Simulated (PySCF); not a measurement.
# C2H9OPSi: core binding energies at several levels of theory, part 3 of 4

PySCF 2.14.0. Atoms count from 0. Earlier steps stand in the parts before.

### Step 8. Core holes by ΔSCF: SCAN, X2C

The job: settings as JSON, then the geometry in Å.

```
{"job": {"kind": "xps", "basis": "pcX-1"}, "charge": 0, "multiplicity": 1}
C     -1.989563     0.027699     0.239744
C     -0.623936     0.705042     0.149595
Si     0.808703    -0.505444     0.266502
O      0.699308    -1.708197    -0.889834
P      2.731541     0.659428    -0.046566
H     -2.124997    -0.475859     1.209936
H     -2.814504     0.747736     0.123047
H     -2.102057    -0.741463    -0.540004
H     -0.503246     1.461773     0.945492
H     -0.523874     1.258370    -0.801586
H      0.769067    -1.238714     1.564227
H      0.797852    -1.431001    -1.805437
H      2.604649     1.365230     1.189828
H      3.563141    -0.360601     0.506616
```

Method: delta-SCF UKS SCAN, pcX-1 on the ionised atom, pcseg-1 elsewhere, spin-free X2C.

Log:

```text
ground state, core basis on atom 0 (C), 133 functions
  cycle   1  E = -788.86756395  |g| = 7.73e-01
  cycle   2  E = -788.59819010  |g| = 1.38e+00
  cycle   3  E = -788.98960203  |g| = 1.77e-01
  cycle   4  E = -788.99703819  |g| = 5.40e-02
  cycle   5  E = -788.99776288  |g| = 1.47e-02
  cycle   6  E = -788.99782726  |g| = 3.76e-03
  cycle   7  E = -788.99782856  |g| = 1.31e-03
  cycle   8  E = -788.99783104  |g| = 3.10e-04
  E(ground) = -789.05935019 Eh
hole in C 1s of atom 0
  cycle   1  E = -777.75838706  |g| = 1.50e+00
  cycle   2  E = -777.03134846  |g| = 1.81e+00
  cycle   3  E = -778.26042433  |g| = 3.43e-01
  cycle   4  E = -778.30533361  |g| = 1.30e-01
  cycle   5  E = -778.31359373  |g| = 6.11e-02
  cycle   6  E = -778.31522577  |g| = 1.94e-02
  cycle   7  E = -778.31539861  |g| = 5.51e-03
  cycle   8  E = -778.31541863  |g| = 2.47e-03
  cycle   9  E = -778.31542531  |g| = 1.04e-03
  cycle  10  E = -778.31542491  |g| = 3.84e-04
  E(ion) = -778.37603746 Eh   <S^2> = 0.7680   hole on atom = 1.000   binding energy = 290.708 eV
ground state, core basis on atom 1 (C), 133 functions
  cycle   1  E = -788.99682121  |g| = 4.61e-02
  cycle   2  E = -788.99647127  |g| = 5.77e-02
  cycle   3  E = -788.99729862  |g| = 4.36e-03
  cycle   4  E = -788.99729602  |g| = 4.45e-03
  cycle   5  E = -788.99730294  |g| = 6.35e-04
  cycle   6  E = -788.99730177  |g| = 1.81e-04
  E(ground) = -789.05915456 Eh
hole in C 1s of atom 1
  cycle   1  E = -777.75962418  |g| = 1.51e+00
  cycle   2  E = -776.99407392  |g| = 1.85e+00
  cycle   3  E = -778.26963996  |g| = 3.80e-01
  cycle   4  E = -778.31023771  |g| = 2.35e-01
  cycle   5  E = -778.33130877  |g| = 6.92e-02
  cycle   6  E = -778.33305549  |g| = 1.69e-02
  cycle   7  E = -778.33325013  |g| = 4.18e-03
  cycle   8  E = -778.33326629  |g| = 1.61e-03
  cycle   9  E = -778.33326878  |g| = 7.00e-04
  cycle  10  E = -778.33326902  |g| = 3.42e-04
  E(ion) = -778.39364608 Eh   <S^2> = 0.7679   hole on atom = 1.000   binding energy = 290.223 eV
ground state, core basis on atom 2 (Si), 145 functions
  cycle   1  E = -789.09550635  |g| = 1.84e-01
  cycle   2  E = -789.09526144  |g| = 5.63e-02
  cycle   3  E = -789.09512531  |g| = 5.61e-02
  cycle   4  E = -789.09592760  |g| = 7.40e-03
  cycle   5  E = -789.09593585  |g| = 2.43e-03
  cycle   6  E = -789.09593463  |g| = 2.46e-04
  E(ground) = -789.11565708 Eh
hole in Si 1s of atom 2
  cycle   1  E = -720.15040867  |g| = 4.35e+00
  cycle   2  E = -720.04680111  |g| = 2.21e+00
  cycle   3  E = -720.60575418  |g| = 9.49e-01
  cycle   4  E = -721.14746370  |g| = 3.35e-01
  cycle   5  E = -721.20352752  |g| = 1.53e-01
  cycle   6  E = -721.21155779  |g| = 5.96e-02
  cycle   7  E = -721.21317782  |g| = 1.28e-02
  cycle   8  E = -721.21330639  |g| = 3.83e-03
  cycle   9  E = -721.21331670  |g| = 1.37e-03
  cycle  10  E = -721.21331691  |g| = 3.69e-04
  E(ion) = -721.24121958 Eh   <S^2> = 0.7523   hole on atom = 1.000   binding energy = 1846.958 eV
hole in Si 2p of atom 2
  cycle   1  E = -784.80864132  |g| = 1.24e+00
  cycle   2  E = -784.50170133  |g| = 1.23e+00
  cycle   3  E = -785.05099022  |g| = 3.55e-01
  cycle   4  E = -785.13040337  |g| = 1.11e-01
  cycle   5  E = -785.13444306  |g| = 6.95e-02
  cycle   6  E = -785.13651826  |g| = 1.31e-02
  cycle   7  E = -785.13661296  |g| = 3.94e-03
  cycle   8  E = -785.13662380  |g| = 1.18e-03
  cycle   9  E = -785.13662465  |g| = 3.20e-04
  E(ion) = -785.16736353 Eh   <S^2> = 0.7516   hole on atom = 1.002   binding energy = 107.439 eV
  2p3/2 = 107.190 eV   2p1/2 = 107.812 eV
ground state, core basis on atom 3 (O), 133 functions
  cycle   1  E = -788.99918503  |g| = 3.65e-02
  cycle   2  E = -788.99910091  |g| = 3.19e-02
  cycle   3  E = -788.99944449  |g| = 7.48e-03
  cycle   4  E = -788.99946532  |g| = 2.49e-03
  cycle   5  E = -788.99946687  |g| = 8.45e-04
  cycle   6  E = -788.99946479  |g| = 1.67e-04
  E(ground) = -789.05871092 Eh
hole in O 1s of atom 3
  cycle   1  E = -768.40137968  |g| = 2.21e+00
  cycle   2  E = -766.38798570  |g| = 2.50e+00
  cycle   3  E = -768.90807866  |g| = 7.07e-01
  cycle   4  E = -769.16035749  |g| = 2.54e-01
  cycle   5  E = -769.19975914  |g| = 1.09e-01
  cycle   6  E = -769.20824131  |g| = 2.25e-02
  cycle   7  E = -769.20856157  |g| = 7.74e-03
  cycle   8  E = -769.20859496  |g| = 2.99e-03
  cycle   9  E = -769.20859998  |g| = 8.93e-04
  cycle  10  E = -769.20860072  |g| = 3.04e-04
  E(ion) = -769.26908228 Eh   <S^2> = 0.7611   hole on atom = 1.000   binding energy = 538.503 eV
ground state, core basis on atom 4 (P), 145 functions
  cycle   1  E = -789.11251124  |g| = 2.14e-01
  cycle   2  E = -789.11232944  |g| = 4.74e-02
  cycle   3  E = -789.11193533  |g| = 6.62e-02
  cycle   4  E = -789.11293288  |g| = 8.45e-03
  cycle   5  E = -789.11294868  |g| = 3.48e-03
  cycle   6  E = -789.11295227  |g| = 3.88e-04
  E(ground) = -789.14405300 Eh
hole in P 1s of atom 4
  cycle   1  E = -708.96273816  |g| = 4.71e+00
  cycle   2  E = -707.97708228  |g| = 2.38e+00
  cycle   3  E = -706.33366670  |g| = 1.93e+00
  cycle   4  E = -710.07628110  |g| = 2.66e-01
  cycle   5  E = -710.08989965  |g| = 2.16e-01
  cycle   6  E = -710.10950023  |g| = 7.61e-02
  cycle   7  E = -710.11179180  |g| = 2.44e-02
  cycle   8  E = -710.11207380  |g| = 5.33e-03
  cycle   9  E = -710.11208938  |g| = 1.65e-03
  cycle  10  E = -710.11209254  |g| = 4.20e-04
  E(ion) = -710.14434117 Eh   <S^2> = 0.7519   hole on atom = 1.000   binding energy = 2149.692 eV
hole in P 2p of atom 4
  cycle   1  E = -783.69732816  |g| = 1.38e+00
  cycle   2  E = -783.51379272  |g| = 1.21e+00
  cycle   3  E = -784.01049768  |g| = 3.65e-01
  cycle   4  E = -784.07592344  |g| = 1.65e-01
  cycle   5  E = -784.08422580  |g| = 6.92e-02
  cycle   6  E = -784.08640162  |g| = 2.18e-02
  cycle   7  E = -784.08661760  |g| = 6.94e-03
  cycle   8  E = -784.08664560  |g| = 2.32e-03
  cycle   9  E = -784.08665028  |g| = 6.32e-04
  cycle  10  E = -784.08665024  |g| = 2.98e-04
  E(ion) = -784.12805178 Eh   <S^2> = 0.7534   hole on atom = 1.002   binding energy = 136.492 eV
  2p3/2 = 136.265 eV   2p1/2 = 137.152 eV
```

Wall time 35 s (1 thread of Arm Neoverse V1, shared host); peak memory 0.55 GiB.

Binding energies by hole, beside the orbital energy of the ground state; the difference holds orbital relaxation and, for a density functional, its self-interaction error:

```csv
hole,stands for,environment,ΔSCF (eV; 2p as the shell's mean),−ε (eV),⟨S²⟩
C1s on C0,C0,methyl carbon,290.71,273.5,0.768
C1s on C1,C1,sp3 CH2 bonded to Si,290.22,273.4,0.768
Si1s on Si2,Si2,"silicon bonded to C, O, P, H",1846.96,1793.9,0.752
Si2p on Si2,Si2,"silicon bonded to C, O, P, H",107.40,96.7,0.752
O1s on O3,O3,"oxygen bonded to Si, H",538.50,516.5,0.761
P1s on P4,P4,"phosphorus bonded to Si, 2 H",2149.69,2092.5,0.752
P2p on P4,P4,"phosphorus bonded to Si, 2 H",136.56,125.6,0.753
```

With the spin-orbit splitting: Si2 2p3/2 107.19, 2p1/2 107.81 eV; P4 2p3/2 136.26, 2p1/2 137.15 eV. The table gives each 2p level as the mean over the whole 2p shell (two parts 2p3/2, one part 2p1/2), which differs a little from the single hole in the log.

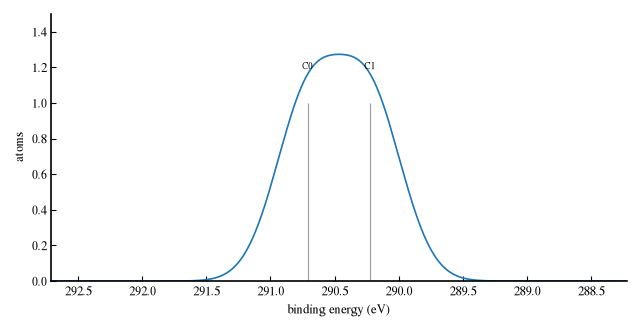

The C1s photoelectron lines, weighted by the number of atoms. Lines are broadened to a width of 0.60 eV (Gaussian).

### Step 9. X-ray photoelectron lines: SCAN, X2C

Same as in step 8 but for these lines:

```diff
@@ -1,2 +1,2 @@
-{"job": {"kind": "xps", "basis": "pcX-1"}, "charge": 0, "multiplicity": 1}
+{"job": {"kind": "xps", "basis": "def2-TZVP"}, "charge": 0, "multiplicity": 1}
 C     -1.989563     0.027699     0.239744
```

With the program's defaults for keys left out, this is: delta-SCF UKS SCAN, def2-TZVP on the ionised atom, pcseg-1 elsewhere, spin-free X2C.

Log:

```text
ground state, core basis on atom 0 (C), 140 functions
  cycle   1  E = -788.88251269  |g| = 7.79e-01
  cycle   2  E = -788.60762696  |g| = 1.39e+00
  cycle   3  E = -789.00744952  |g| = 1.77e-01
  cycle   4  E = -789.01484185  |g| = 5.43e-02
  cycle   5  E = -789.01557955  |g| = 1.55e-02
  cycle   6  E = -789.01564677  |g| = 3.89e-03
  cycle   7  E = -789.01565202  |g| = 1.37e-03
  cycle   8  E = -789.01565383  |g| = 3.34e-04
  E(ground) = -789.07762031 Eh
hole in C 1s of atom 0
  cycle   1  E = -777.77469479  |g| = 1.47e+00
  cycle   2  E = -776.93930380  |g| = 1.73e+00
  cycle   3  E = -778.23493606  |g| = 3.97e-01
  cycle   4  E = -778.30562334  |g| = 1.44e-01
  cycle   5  E = -778.31699051  |g| = 6.22e-02
  cycle   6  E = -778.31881940  |g| = 2.13e-02
  cycle   7  E = -778.31902894  |g| = 6.74e-03
  cycle   8  E = -778.31905739  |g| = 3.14e-03
  cycle   9  E = -778.31906564  |g| = 1.31e-03
  cycle  10  E = -778.31906778  |g| = 4.87e-04
  E(ion) = -778.37968485 Eh   <S^2> = 0.7669   hole on atom = 1.000   binding energy = 291.106 eV
ground state, core basis on atom 1 (C), 140 functions
  cycle   1  E = -789.01692217  |g| = 2.24e-02
  cycle   2  E = -789.01685925  |g| = 2.67e-02
  cycle   3  E = -789.01704086  |g| = 2.16e-03
  cycle   4  E = -789.01704236  |g| = 1.29e-03
  cycle   5  E = -789.01704286  |g| = 3.46e-04
  E(ground) = -789.07926088 Eh
hole in C 1s of atom 1
  cycle   1  E = -777.77784625  |g| = 1.47e+00
  cycle   2  E = -777.02061342  |g| = 1.73e+00
  cycle   3  E = -778.25162401  |g| = 4.26e-01
  cycle   4  E = -778.31455308  |g| = 2.37e-01
  cycle   5  E = -778.33618393  |g| = 6.70e-02
  cycle   6  E = -778.33785649  |g| = 1.86e-02
  cycle   7  E = -778.33808794  |g| = 4.25e-03
  cycle   8  E = -778.33810601  |g| = 1.86e-03
  cycle   9  E = -778.33810848  |g| = 6.93e-04
  cycle  10  E = -778.33811069  |g| = 3.63e-04
  E(ion) = -778.39852733 Eh   <S^2> = 0.7670   hole on atom = 1.000   binding energy = 290.638 eV
ground state, core basis on atom 2 (Si), 142 functions
  cycle   1  E = -789.05070936  |g| = 5.26e-02
  cycle   2  E = -789.05039267  |g| = 5.75e-02
  cycle   3  E = -789.05114405  |g| = 1.26e-02
  cycle   4  E = -789.05118091  |g| = 3.50e-03
  cycle   5  E = -789.05118385  |g| = 9.76e-04
  cycle   6  E = -789.05118403  |g| = 2.50e-04
  E(ground) = -789.07216679 Eh
hole in Si 1s of atom 2
  cycle   1  E = -720.08878731  |g| = 2.95e+00
  cycle   2  E = -719.82349028  |g| = 1.89e+00
  cycle   3  E = -720.48897379  |g| = 8.69e-01
  cycle   4  E = -721.00448898  |g| = 2.23e-01
  cycle   5  E = -721.02414451  |g| = 1.41e-01
  cycle   6  E = -721.03238593  |g| = 3.34e-02
  cycle   7  E = -721.03291904  |g| = 8.87e-03
  cycle   8  E = -721.03297880  |g| = 2.77e-03
  cycle   9  E = -721.03298168  |g| = 9.30e-04
  cycle  10  E = -721.03298349  |g| = 3.50e-04
  E(ion) = -721.06181810 Eh   <S^2> = 0.7521   hole on atom = 1.000   binding energy = 1850.656 eV
hole in Si 2p of atom 2
  cycle   1  E = -784.76630455  |g| = 1.19e+00
  cycle   2  E = -784.37151922  |g| = 1.23e+00
  cycle   3  E = -784.98054734  |g| = 4.02e-01
  cycle   4  E = -785.08540016  |g| = 1.12e-01
  cycle   5  E = -785.08908295  |g| = 7.47e-02
  cycle   6  E = -785.09150451  |g| = 1.47e-02
  cycle   7  E = -785.09162830  |g| = 3.30e-03
  cycle   8  E = -785.09163509  |g| = 1.10e-03
  cycle   9  E = -785.09163731  |g| = 3.36e-04
  E(ion) = -785.12462512 Eh   <S^2> = 0.7515   hole on atom = 1.003   binding energy = 107.418 eV
  2p3/2 = 107.177 eV   2p1/2 = 107.789 eV
ground state, core basis on atom 3 (O), 140 functions
  cycle   1  E = -789.04437883  |g| = 5.10e-02
  cycle   2  E = -789.04331474  |g| = 9.03e-02
  cycle   3  E = -789.04484589  |g| = 7.93e-03
  cycle   4  E = -789.04485442  |g| = 2.59e-03
  cycle   5  E = -789.04485815  |g| = 5.40e-04
  cycle   6  E = -789.04485682  |g| = 1.10e-04
  E(ground) = -789.10485139 Eh
hole in O 1s of atom 3
  cycle   1  E = -768.44143734  |g| = 2.13e+00
  cycle   2  E = -766.46617942  |g| = 2.27e+00
  cycle   3  E = -768.87133420  |g| = 7.82e-01
  cycle   4  E = -769.19945059  |g| = 2.19e-01
  cycle   5  E = -769.22350542  |g| = 1.17e-01
  cycle   6  E = -769.23336195  |g| = 2.27e-02
  cycle   7  E = -769.23369819  |g| = 7.66e-03
  cycle   8  E = -769.23373178  |g| = 2.80e-03
  cycle   9  E = -769.23373667  |g| = 9.44e-04
  cycle  10  E = -769.23373697  |g| = 3.24e-04
  E(ion) = -769.29462894 Eh   <S^2> = 0.7609   hole on atom = 1.000   binding energy = 539.064 eV
ground state, core basis on atom 4 (P), 142 functions
  cycle   1  E = -789.03281097  |g| = 8.28e-02
  cycle   2  E = -789.03015675  |g| = 1.40e-01
  cycle   3  E = -789.03436984  |g| = 1.24e-02
  cycle   4  E = -789.03440616  |g| = 5.60e-03
  cycle   5  E = -789.03441439  |g| = 4.56e-04
  E(ground) = -789.06718427 Eh
hole in P 1s of atom 4
  cycle   1  E = -708.86272267  |g| = 3.19e+00
  cycle   2  E = -707.41774559  |g| = 2.10e+00
  cycle   3  E = -706.21632057  |g| = 1.86e+00
  cycle   4  E = -709.86084031  |g| = 1.86e-01
  cycle   5  E = -709.87217220  |g| = 1.52e-01
  cycle   6  E = -709.88453346  |g| = 4.05e-02
  cycle   7  E = -709.88520795  |g| = 1.92e-02
  cycle   8  E = -709.88536019  |g| = 6.78e-03
  cycle   9  E = -709.88538474  |g| = 1.37e-03
  cycle  10  E = -709.88538547  |g| = 4.00e-04
  E(ion) = -709.91900925 Eh   <S^2> = 0.7519   hole on atom = 1.000   binding energy = 2153.732 eV
hole in P 2p of atom 4
  cycle   1  E = -783.61445084  |g| = 1.33e+00
  cycle   2  E = -782.13872356  |g| = 1.59e+00
  cycle   3  E = -783.67104297  |g| = 6.94e-01
  cycle   4  E = -783.98296385  |g| = 1.61e-01
  cycle   5  E = -783.99329557  |g| = 1.11e-01
  cycle   6  E = -783.99755844  |g| = 4.94e-02
  cycle   7  E = -783.99863686  |g| = 1.05e-02
  cycle   8  E = -783.99869794  |g| = 3.36e-03
  cycle   9  E = -783.99870643  |g| = 1.35e-03
  cycle  10  E = -783.99870641  |g| = 4.14e-04
  E(ion) = -784.04297802 Eh   <S^2> = 0.7533   hole on atom = 1.002   binding energy = 136.716 eV
  2p3/2 = 136.492 eV   2p1/2 = 137.366 eV
```

Run time: 40 s. Hardware: 1 thread of Arm Neoverse V1, shared host; peak memory 0.55 GiB.

The holes in one table. −ε is the ground-state orbital energy:

```csv
hole,stands for,environment,ΔSCF (eV; 2p as the shell's mean),−ε (eV),⟨S²⟩
C1s on C0,C0,methyl carbon,291.11,273.5,0.767
C1s on C1,C1,sp3 CH2 bonded to Si,290.64,273.5,0.767
Si1s on Si2,Si2,"silicon bonded to C, O, P, H",1850.66,1794.8,0.752
Si2p on Si2,Si2,"silicon bonded to C, O, P, H",107.38,96.6,0.752
O1s on O3,O3,"oxygen bonded to Si, H",539.06,516.6,0.761
P1s on P4,P4,"phosphorus bonded to Si, 2 H",2153.73,2093.6,0.752
P2p on P4,P4,"phosphorus bonded to Si, 2 H",136.78,125.7,0.753
```

With the spin-orbit splitting: Si2 2p3/2 107.18, 2p1/2 107.79 eV; P4 2p3/2 136.49, 2p1/2 137.37 eV. The table gives each 2p level as the mean over the whole 2p shell (two parts 2p3/2, one part 2p1/2), which differs a little from the single hole in the log.

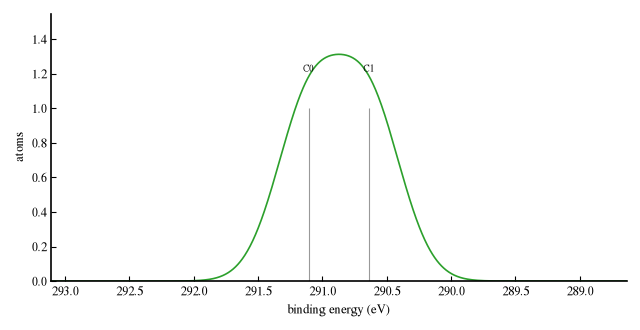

The C1s photoelectron lines, weighted by the number of atoms. Lines are broadened to a width of 0.60 eV (Gaussian).

[end of part 3 of 4]
